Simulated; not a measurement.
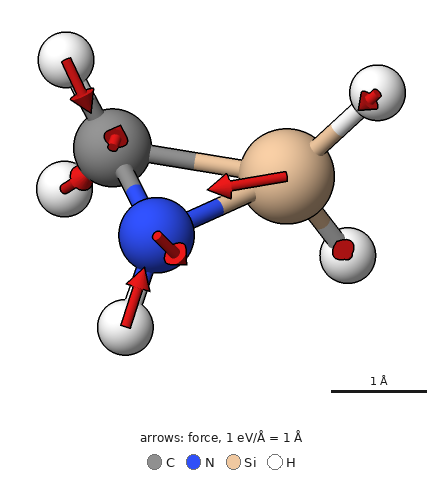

Starting geometry of CH₅NSi with the computed forces as red arrows. The picture is a ball-and-stick view, seen face on.

These are results of RKS PBE0-D4/def2-TZVP, not measurements. Settings: force threshold 0.005 eV/Å; at most 200 steps.

What follows when this structure is relaxed?

Answer. It isn't relaxed: the largest force vector, on the Si atom, is 0.88 eV/Å. The final displacements follow the starting forces only in part (cosine between the two patterns 0.80). The atom that moves furthest after the best rigid fit is an H atom (0.039 Å). Largest moves by element: H 0.039 Å, N 0.023 Å, Si 0.023 Å, C 0.021 Å. Some distances before and after: N–Si 1.762 → 1.724 Å, C–Si 1.864 → 1.829 Å, C–H 1.110 → 1.090 Å, H–Si 1.499 → 1.481 Å. After 7 geometry steps the energy has fallen by 1.21 kcal/mol. Largest force component: 0.62 eV/Å at the start, 0.0014 eV/Å at the end. Cost: 30 s on 2 threads of Arm Neoverse N1, with other jobs on the host.
